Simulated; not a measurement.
# Simulated STM of V monolayer on Hf(0001), started ferromagnetic, part 2 of 3

What would an STM show on V monolayer on Hf(0001), started ferromagnetic at several biases?

Plane-wave DFT, PBE, built-in PAW (the session's first sound run).

So far. Step 2 (Relaxing the slab): The work function of the upper face is 3.53 eV.

In doubt: warnings of the run leave room for a lower electronic state, so energies may not be the lowest and differences between runs may mislead.

## Step 3: Band densities for the images

This step: plane-wave DFT, PBE, built-in PAW; Tersoff-Hamann images.

In the Tersoff-Hamann model the current follows the density of the states between the Fermi level and the bias, at the tip's place. That density is a faint tail, so the mesh is dense, empty bands are added and converged tightly, and narrow windows give the spectrum.

Contents of input.yaml:

```yaml
crystal:
  lattice:
    - [6.4, 0.0, 0.0]
    - [1.6, 2.7712812921, 0.0]
    - [0.0, 0.0, 26.9338752]
  atoms:
    - { symbol: Hf, position: [0.0, 0.0, 0.3155877102] }
    - { symbol: Hf, position: [0.5, 0.0, 0.3155877102] }
    - { symbol: Hf, position: [0.33333333, 0.66666667, 0.4095660174] }
    - { symbol: Hf, position: [0.83333333, 0.66666667, 0.4095660174] }
    - { symbol: Hf, position: [-1.02e-08, 1.02e-08, 0.5036611093] }
    - { symbol: Hf, position: [0.4999999898, 1.02e-08, 0.5036611093] }
    - { symbol: Hf, position: [0.3333333131, 0.6666666869, 0.6016940558] }
    - { symbol: Hf, position: [0.8333333131, 0.6666666869, 0.6016940558] }
    - { symbol: V, position: [-1.77e-08, 1.77e-08, 0.6779653488], spin: 3.0 }
    - { symbol: V, position: [0.4999999823, 1.77e-08, 0.6779653488], spin: 3.0 }
magnetization:
  spin_polarized: true
kpoints:
  mp_grid: { grid: [12, 24, 1] }
hamiltonian:
  xc: pbe
scf:
  occupations: { method: fermi_dirac, width: 0.05 }
  convergence: { dr2_threshold: 1.0e-09 }
  n_extra_bands: 22
efield:
  axis: 3
  dipole_correction: true
  ramp_position: 0.97
  ramp_width: 0.06
output:
  band_densities:
    - { e_range: [-0.05, 0] }
    - { e_range: [-0.4, 0] }
    - { e_range: [-1.2, 0] }
    - { e_range: [0, 0.05] }
    - { e_range: [0, 0.4] }
    - { e_range: [0, 1.2] }
    - { e_range: [-2.0, -1.8] }
    - { e_range: [-1.8, -1.6] }
    - { e_range: [-1.6, -1.4] }
    - { e_range: [-1.4, -1.2] }
    - { e_range: [-1.2, -1.0] }
    - { e_range: [-1.0, -0.8] }
    - { e_range: [-0.8, -0.6] }
    - { e_range: [-0.6, -0.4] }
    - { e_range: [-0.4, -0.2] }
    - { e_range: [-0.2, 0.0] }
    - { e_range: [0.0, 0.2] }
    - { e_range: [0.2, 0.4] }
    - { e_range: [0.4, 0.6] }
    - { e_range: [0.6, 0.8] }
    - { e_range: [0.8, 1.0] }
    - { e_range: [1.0, 1.2] }
    - { e_range: [1.2, 1.4] }
    - { e_range: [1.4, 1.6] }
    - { e_range: [1.6, 1.8] }
    - { e_range: [1.8, 2.0] }
  band_residual_tolerance: 0.0001
  dos: { projected: true, e_range: [-5, 4] }
  write_potential: true
  write_density: true
  volumetric_format: npy
```

Launch:

```sh
$ dft run input.yaml --threads 4 --pin off --max-ram 6144MiB --backend cpu --events-out ev --progress --plain --runs-dir out
```

Numbers of over 12 decimals in the logs are rounded to 6 here.

The log of the run:

```text
Warning: the band count 139 (scf.n_extra_bands) hosts the net moment |M| = 6.0000 μB (N_el = 234) but caps the reachable moment at 2·n_bands − N_el = 44.0000 μB, below the 144 bands that the automatic rule leaves for it — a moment growing past the seed, or the majority channel's smearing tail, pins there with fewer empty majority states than that count leaves; raise or omit scf.n_extra_bands unless the cap is intended
[...]
Crystal: 10 atoms, lattice volume = 477.705 Å³
Basis set: ecut = 420 eV, 9399 PW (Γ)
Bands: 139, of which v1, the nominal top of the filled ones, is band 117 counted from 1 (116 counted from 0)
Symmetry: 4 space group operations
k-points: 85 of 288 (time reversal used)
[...]
Starting moments: Σ|m| = 6 μB on 2 of 10 sites
[...]
SCF iter   1: F=—  HF=-131595.026183 eV  |F-HF|=—  |Δ(HF+E_count)|=         —  Δρ=2.81e-2 (↑2.81e-2 ↓2.29e-2)  dr2=9.56e1  dr2_m=1.63e0  M=4.080 μB ∫|m|=4.522 μB  β_m=0.94  ethr=3.10e-3  p=-0.000 e·Å  D=-4.16e-7 V/Å  ΔV_dip=0.00 eV  dr2_dipole=2.31e1  V_vac-E_F(+/−)=6.77/6.77 eV  ⟨swp⟩=6.9  Hψ=77184  notcnv=0  defer=35
[...]
SCF iter  31: F=-131590.188554 eV  HF=-131590.188554 eV  |F-HF|=5.53e-10  |Δ(HF+E_count)|=   2.01e-9  Δρ=1.43e-7 (↑1.27e-7 ↓1.43e-7)  dr2=8.15e-10  dr2_m=3.27e-11  M=4.246 μB ∫|m|=5.734 μB  ethr=1.00e-12  p=0.085 e·Å  D=3.22e-2 V/Å  ΔV_dip=-0.87 eV  dr2_dipole=9.65e-17  V_vac-E_F(+/−)=3.51/4.37 eV  ⟨swp⟩=14.6  Hψ=126449  notcnv=0
SCF 1 converged in 31 iterations: F = -131590.188554 eV  dr2 = 8.15e-10
[...]
at 2 of the mixer's solves, the last at iteration 27, it left a direction of its history that read negative out of its fit and stepped the other way along it
[...]
WARN: The input density's exchange-correlation potential varies sharply where the density is thin. Do not read a vacuum level from v_tot or v_xc, or from such a field of the output density. On a cell that repeats whose density bears no net charge and no dipole along the vacuum's axis use v_es (v_loc + v_h of the components); under efield.dipole_correction with no amplitude use v_es + v_field, which holds any external [...]
NSCF: frozen V_eff on 85 k-points
efield: sawtooth ramp at fractional position 0.9700 (kept from the solve that this one continues, or follows in the run), width 0.0600; the density the first Hamiltonian is built on has a dipole p = 0.085 e·Å; the dipole correction subtracts the counter field D = 3.22e-2 V/Å, which shifts the + side's vacuum level by -0.87 eV against the − side's; the planar-averaged density in the ramp window peaks in size at 1.7e-6 e/Å³
SCF converged after 31 iterations
the last check of whether an eigenvalue changes by more than its tolerance under the output density was not made (no_room)
Magnetization: 4.2456 μB (119.1228 up, 114.8772 down)
Absolute magnetization: 5.7449 μB (∫|ρ↑−ρ↓|, with the PAW one-centre terms)
[...]
Per-site moments (μB) at R_I (Å): [(-0.060512, 1.292666), (-0.060512, 1.292666), (-0.015776, 1.292666), (-0.015776, 1.292666), (0.020237, 1.293715), (0.020237, 1.293715), (-0.067812, 1.139681), (-0.067812, 1.139681), (1.932477, 1.139681), (1.932477, 1.139681)]
Free energy (F): -131590.188554 eV
[...]
Internal energy: -131590.096915 eV  (E = F + TS)
E sigma→0 (E₀):  -131590.142735 eV
Entropy (-TS):   -0.091638 eV (-9.164 meV/atom)
Fermi energy:    6.278763 eV
Dipole field:    D = 0.032157 V/Å  (p = 0.084893 e·Å, saw-weighted, corrected)
Work function:   Φ+ = 3.5068 eV   Φ− = 4.3729 eV
[...]
--- Band table (eV; the first three rows and the last of 170) ---
  k-point 0 ↑: bands = [... 113 lower, 5.8086, 5.9013, 6.1397, 6.1397, 6.2806, 6.6245, 6.6258, 6.7606, ... 18 higher]
  k-point 1 ↑: bands = [... 113 lower, 5.8362, 5.8933, 6.1195, 6.1533, 6.2764, 6.6061, 6.6160, 6.7176, ... 18 higher]
  k-point 2 ↑: bands = [... 113 lower, 5.8323, 5.8646, 6.0871, 6.1946, 6.2699, 6.5066, 6.5421, 6.6849, ... 18 higher]
  k-point 84 ↓: bands = [... 113 lower, 5.6028, 5.9669, 5.9669, 6.3199, 6.3199, 6.5928, 6.5928, 6.7159, ... 18 higher]
--- Band densities, each state counted as filled ---
  window                                       electrons  max residual (eV)  cut levels
  e_range: [-0.05, 0]                0.479167 + 0.250000             3.2e-6           0
  e_range: [-0.4, 0]                 2.878472 + 2.635417             3.2e-6           0
  e_range: [-1.2, 0]                 9.920139 + 7.618056             3.2e-6           0
  e_range: [0, 0.05]                 0.406250 + 0.187500             3.9e-6           0
  e_range: [0, 0.4]                  2.829861 + 2.472222             8.9e-6           0
  e_range: [0, 1.2]                  9.215278 + 9.190972             5.0e-5           0
  e_range: [-2, -1.8]                0.444444 + 1.256944             1.4e-6           0
  e_range: [-1.8, -1.6]              0.760417 + 0.680556             1.0e-6           0
  e_range: [-1.6, -1.4]              1.375000 + 0.524306             1.5e-6           0
  e_range: [-1.4, -1.2]              1.718750 + 1.201389             1.6e-6           0
  e_range: [-1.2, -1]                1.725694 + 1.496528             2.3e-6           0
  e_range: [-1, -0.8]                1.579861 + 1.000000             2.3e-6           0
  e_range: [-0.8, -0.6]              1.760417 + 1.329861             2.1e-6           0
  e_range: [-0.6, -0.4]              1.975694 + 1.156250             2.1e-6           0
  e_range: [-0.4, -0.2]              1.725694 + 1.645833             2.4e-6           0
  e_range: [-0.2, 0]                 1.152778 + 0.989583             3.2e-6           0
  e_range: [0, 0.2]                  1.288194 + 0.892361             8.4e-6           0
  e_range: [0.2, 0.4]                1.541667 + 1.579861             8.9e-6           0
  e_range: [0.4, 0.6]                1.635417 + 1.260417             4.3e-5           0
  e_range: [0.6, 0.8]                1.437500 + 1.690972             3.5e-5           0
  e_range: [0.8, 1]                  1.281250 + 1.444444             4.8e-5           0
  e_range: [1, 1.2]                  2.031250 + 2.322917             5.0e-5           0
  e_range: [1.2, 1.4]                1.163194 + 2.548611             6.0e-6           0
  e_range: [1.4, 1.6]                1.812500 + 1.604167             6.8e-6           0
  e_range: [1.6, 1.8]                1.034722 + 1.631944             4.4e-6           0
  e_range: [1.8, 2]                  1.177083 + 0.947917             7.7e-6           0
```

Run time: 14 min. Hardware: 4 threads of Intel Xeon 6975P-C (Granite Rapids), shared host; peak memory 5.1 GiB.

Numbers from this step:

| Property | Result |
| --- | --- |
| energy at zero smearing | -131590.1427 eV |
| total moment | 4.246 μB |
| work function, upper face | 3.507 eV |
| work function, lower face | 4.373 eV |
| dipole along the normal | 0.08489 e·Å |
| decay constant at -0.05 V | 0.8629 Å⁻¹ |
| decay constant at -0.4 V | 0.9841 Å⁻¹ |
| decay constant at -1.2 V | 1.046 Å⁻¹ |
| decay constant at +0.05 V | 0.8850 Å⁻¹ |
| decay constant at +0.4 V | 0.9212 Å⁻¹ |
| decay constant at +1.2 V | 0.8482 Å⁻¹ |
| step between the vacuum levels | -0.8661 eV |

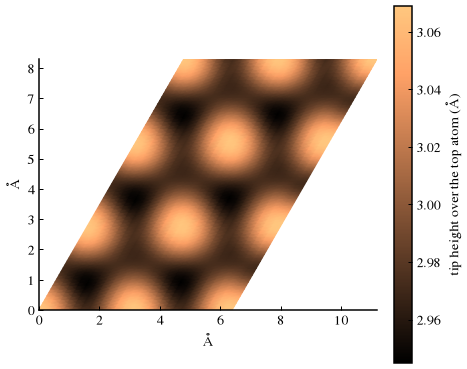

Tip height over the top atom over a1 and a2. Constant current at the density 3.543e-04 e/Å^3, sample bias +0.4 V, tip polarisation 0.4 along the up spin. The cell is repeated, with its origin at the lower left corner.

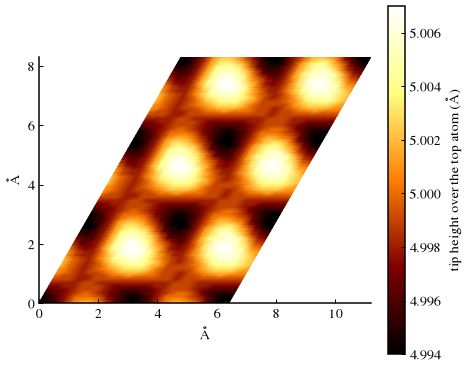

Tip height over the top atom over a1 and a2. Constant current at the density 3.257e-06 e/Å^3, sample bias -0.4 V, tip polarisation 0.4 along the up spin. The cell is repeated, with its origin at the lower left corner.

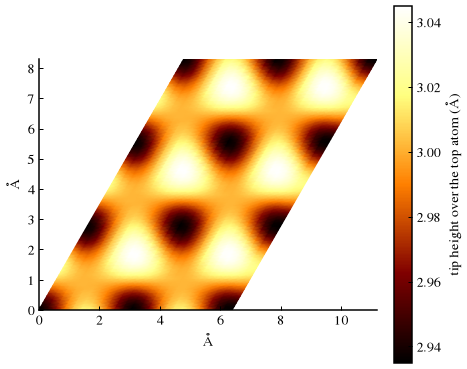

Tip height over the top atom over a1 and a2. Constant current at the density 6.590e-04 e/Å^3, sample bias -1.2 V. The cell is repeated, with its origin at the lower left corner.

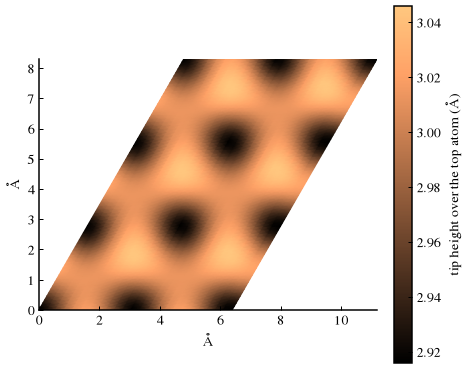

Tip height over the top atom over a1 and a2. Constant current at the density 8.018e-04 e/Å^3, sample bias -1.2 V, tip polarisation 0.4 along the up spin. The cell is repeated, with its origin at the lower left corner.

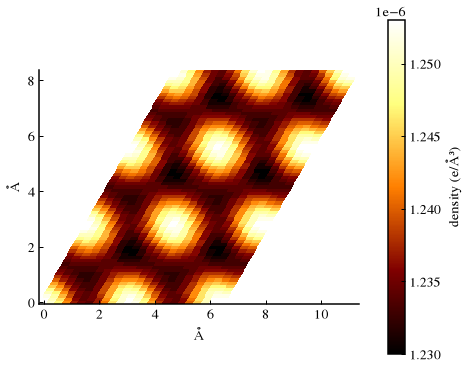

Density over a1 and a2. Constant height 5 Å over the top atom, sample bias -0.05 V. The cell is repeated, with its origin at the lower left corner.

The local density of states 4 A over the top atom by energy, zero at the Fermi level; values in e/(Å³ eV):

```tsv
energy (eV)	mean over the cell	over the first top atom	over the second top atom	over V (atom 9)	over Hf (atom 7)
-1.90	1.2e-5	1.2e-5	1.2e-5	1.2e-5	1.2e-5
-1.70	5.1e-6	4.7e-6	4.7e-6	4.7e-6	5.3e-6
-1.50	1.6e-5	1.6e-5	1.6e-5	1.6e-5	1.5e-5
-1.30	5.0e-5	4.9e-5	4.9e-5	4.9e-5	5.0e-5
-1.10	6.9e-5	6.7e-5	6.7e-5	6.7e-5	6.8e-5
-0.90	7.4e-5	7.1e-5	7.1e-5	7.1e-5	7.3e-5
-0.70	6.9e-5	6.3e-5	6.3e-5	6.3e-5	7.5e-5
-0.50	8.2e-5	7.0e-5	7.0e-5	7.0e-5	9.2e-5
-0.30	5.1e-5	4.6e-5	4.6e-5	4.6e-5	5.7e-5
-0.10	6.7e-5	6.9e-5	6.9e-5	6.9e-5	6.6e-5
-0.03	1.5e-4	1.5e-4	1.5e-4	1.5e-4	1.5e-4
0.03	1.8e-4	1.9e-4	1.9e-4	1.9e-4	1.8e-4
0.10	9.1e-5	9.5e-5	9.5e-5	9.5e-5	9.0e-5
0.30	2.2e-4	2.3e-4	2.3e-4	2.3e-4	2.2e-4
0.50	5.5e-4	5.6e-4	5.6e-4	5.6e-4	5.4e-4
0.70	4.0e-4	4.1e-4	4.1e-4	4.1e-4	3.9e-4
0.90	5.4e-4	5.5e-4	5.5e-4	5.5e-4	5.3e-4
1.10	5.2e-4	4.9e-4	4.9e-4	4.9e-4	5.3e-4
1.30	6.4e-4	6.3e-4	6.3e-4	6.3e-4	6.5e-4
1.50	0.00133	0.00138	0.00138	0.00138	0.00131
1.70	6.0e-4	6.3e-4	6.3e-4	6.3e-4	5.9e-4
1.90	4.4e-4	4.6e-4	4.6e-4	4.6e-4	4.2e-4
```

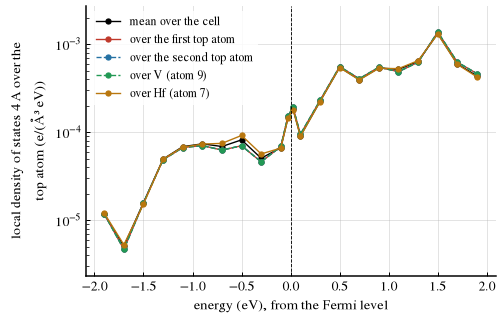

Local density of states 4 A over the top atom, plotted against energy.

The spin polarisation of the vacuum states at 4 A by energy, zero at the Fermi level:

```tsv
energy (eV)	mean over the cell	over the first top atom	over the second top atom	over V (atom 9)	over Hf (atom 7)
-1.90	-0.686	-0.712	-0.712	-0.712	-0.667
-1.70	0.0160	-0.0783	-0.0776	-0.0783	0.0173
-1.50	0.928	0.913	0.913	0.913	0.922
-1.30	0.930	0.912	0.912	0.912	0.931
-1.10	0.954	0.942	0.942	0.942	0.953
-0.90	0.935	0.912	0.912	0.912	0.943
-0.70	0.758	0.693	0.694	0.693	0.786
-0.50	0.552	0.471	0.471	0.471	0.572
-0.30	-0.480	-0.607	-0.606	-0.607	-0.417
-0.10	0.291	0.289	0.289	0.289	0.285
-0.03	0.955	0.949	0.949	0.949	0.958
0.03	-0.0451	-0.0364	-0.0364	-0.0364	-0.0536
0.10	-0.187	-0.175	-0.175	-0.175	-0.195
0.30	-0.0292	-0.00984	-0.00991	-0.00984	-0.0388
0.50	0.560	0.573	0.573	0.573	0.553
0.70	-0.231	-0.196	-0.196	-0.196	-0.247
0.90	-0.557	-0.542	-0.542	-0.542	-0.566
1.10	0.463	0.558	0.557	0.558	0.430
1.30	-0.251	-0.223	-0.223	-0.223	-0.279
1.50	-0.268	-0.257	-0.257	-0.257	-0.279
1.70	0.153	0.162	0.162	0.162	0.134
1.90	0.761	0.749	0.749	0.749	0.758
```

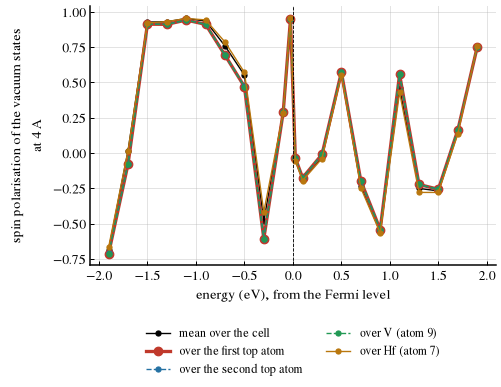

Spin polarisation of the vacuum states at 4 A against energy.

States from 0 to 0.4 eV. Planar mean of the window's density against height over the top atom:

```tsv
height over the top atom (Å)	planar mean of the window's density (e/Å³)
1.50	0.00424
1.75	0.00296
2.00	0.00202
2.25	0.00135
2.50	8.9e-4
2.75	5.8e-4
3.00	3.8e-4
3.25	2.4e-4
3.50	1.6e-4
3.75	1.0e-4
4.00	6.3e-5
4.25	4.0e-5
4.50	2.5e-5
4.75	1.5e-5
5.00	9.5e-6
5.25	5.9e-6
5.50	3.6e-6
5.75	2.2e-6
6.00	1.4e-6
6.25	8.5e-7
6.50	5.2e-7
6.75	3.2e-7
7.00	2.0e-7
```

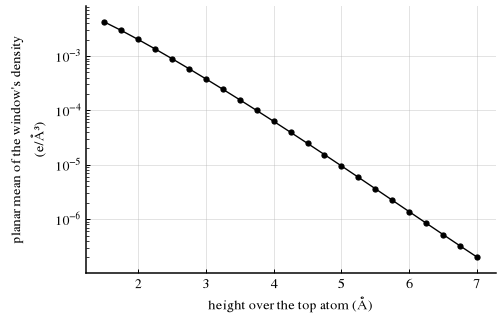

Planar mean of the window's density against height over the top atom.

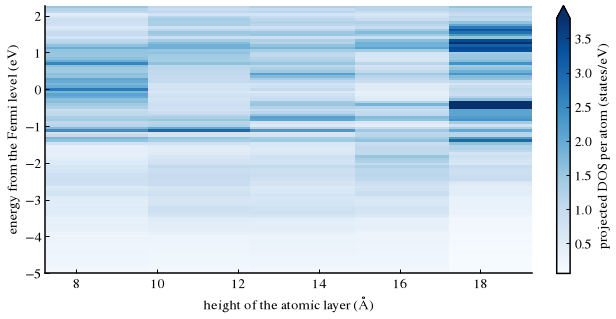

Projected DOS per atom over height of the atomic layer and energy from the Fermi level. Layers: Hf2 Hf2 Hf2 Hf2 V2 from below.

Site moment by atom:

```tsv
atom	site moment (μB)
Hf1	-0.06
Hf2	-0.06
Hf3	-0.02
Hf4	-0.02
Hf5	0.02
Hf6	0.02
Hf7	-0.07
Hf8	-0.07
V9	1.93
V10	1.93
```

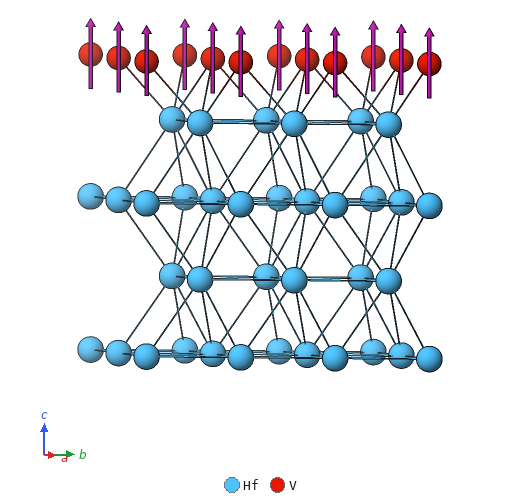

Site moment as arrows, the longest 1.93 μB. Up and down stand for the sign. Arrows give size and sign along the axis of quantisation, drawn up and down the page. Bonds to atoms that aren't drawn are left out. 1×3×1 cells are drawn. Some periodic images of atoms are drawn too.

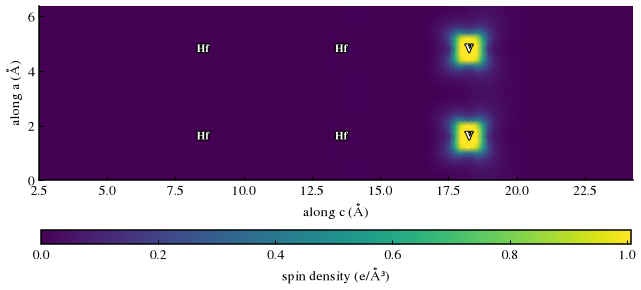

Spin density in the ca plane at fractional y = 0.000, with atoms of Hf and V within 0.2 Å of it. The map starts off the cell's origin, so that atoms lie inside it. The far vacuum is left out of the map.

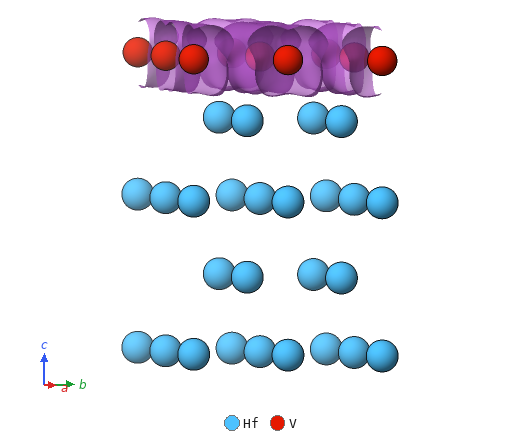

Surface of spin density = 0.045 e/Å³, which holds about 70 % of the integral of its size. 1×2×1 cells are drawn.

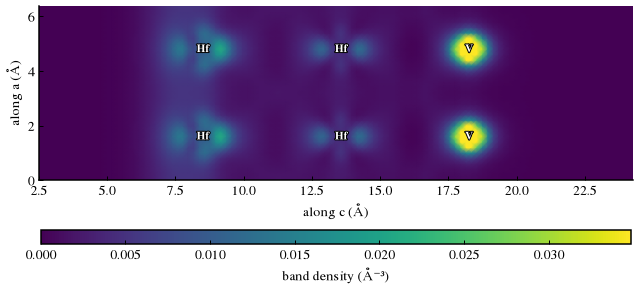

Band density in the ca plane at fractional y = 0.000, with atoms of Hf and V within 0.2 Å of it. The map starts off the cell's origin, so that atoms lie inside it. The far vacuum is left out of the map.

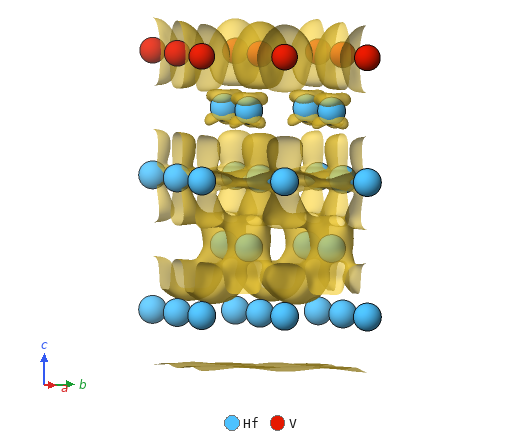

Surface of band density = 0.0024 Å⁻³, which holds about 70 % of the integral of its size. 1×2×1 cells are drawn.

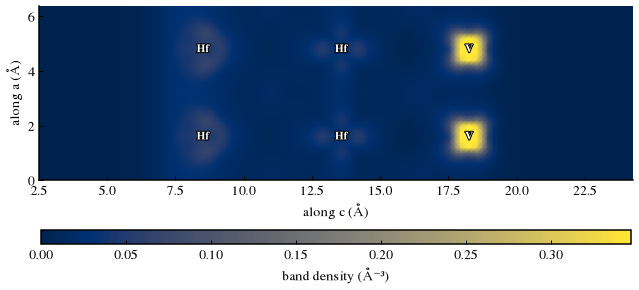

Band density in the ca plane at fractional y = 0.000, with atoms of Hf and V within 0.2 Å of it. The map starts off the cell's origin, so that atoms lie inside it. The far vacuum is left out of the map.

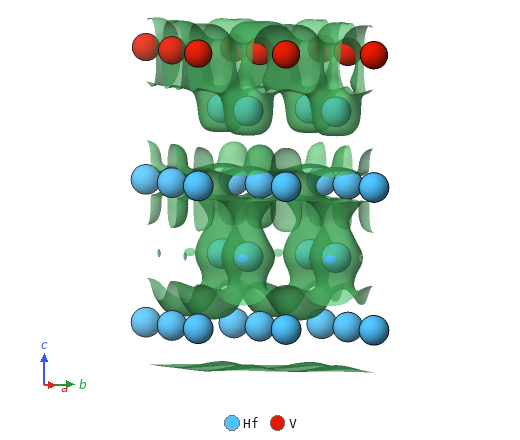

Surface of band density = 0.018 Å⁻³, which holds about 70 % of the integral of its size. 1×2×1 cells are drawn.

By hand: a state at energy E under a flat barrier decays with κ = 0.512 √(barrier in eV) Å⁻¹. For the window at +0.05 V the mean barrier is 3.51 − (+0.03) = 3.48 eV, so κ = 0.96 Å⁻¹ for states at the zone centre; the fit gives 0.89 Å⁻¹. It is smaller, as where the barrier has not reached its full height so near the surface.

Over the biases and setpoints the corrugation runs from 0.0028 to 0.15 Å.

(Continued in part 3 of 3.)

[Logs are printed without paths, hosts, clocks, repeated set-up lines and the standing remarks that a program may print on its own settings, such as how far it seeks lower states.]

[Hosts, paths, dates, database ids (printed as entryN), source tags and the programs' standing remarks are cut or masked in the printed files.]
